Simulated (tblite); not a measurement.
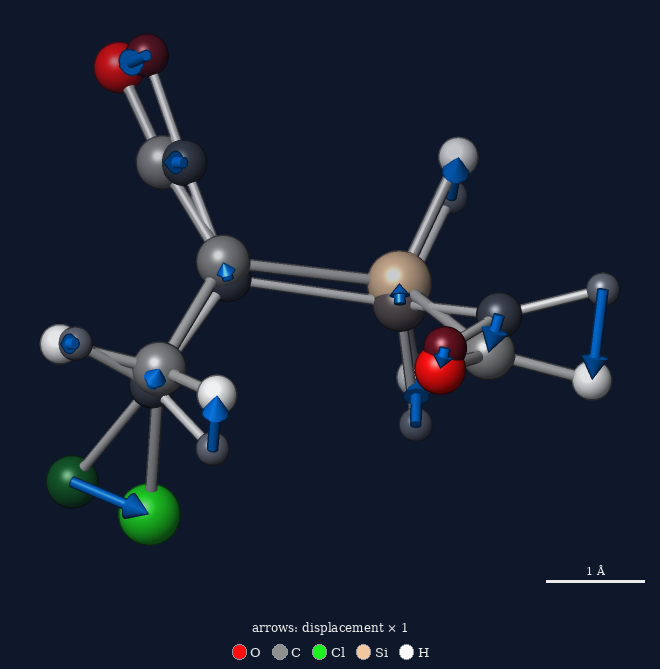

A relaxation of C₄H₅ClO₂Si. The starting structure is drawn faded, the final one solid; blue arrows show the displacements, at their true length. The two geometries are superimposed by the best rigid fit.

Style: ball-and-stick. Shown at a tilt.

Method: GFN2-xTB geometry optimisation, gas phase in tblite 0.8.0. 

Question: Describe the change and its energy.

Answer: The largest moves after the best rigid fit, 0.96 Å, are those of Cl and H atoms. Largest moves by element: H 0.96 Å, Cl 0.95 Å, O 0.59 Å, C 0.42 Å, Si 0.22 Å. Some distances before and after: C–Si 1.817 → 1.888 Å, C–Si 1.877 → 1.928 Å, C–Cl 1.767 → 1.803 Å, H–Si 1.487 → 1.462 Å. Among the angles between lasting bonds that change: Si–C–O 118.6° → 125.1°, H–Si–H 105.6° → 111.9°, C–Si–C 111.7° → 106.4°. Groups turn about C–Si by about 30°, C–Si by about 30°. Over 85 geometry steps the energy falls by 0.269 eV. Cost: 1.1 s on 1 thread of Arm Neoverse N1 (shared host).
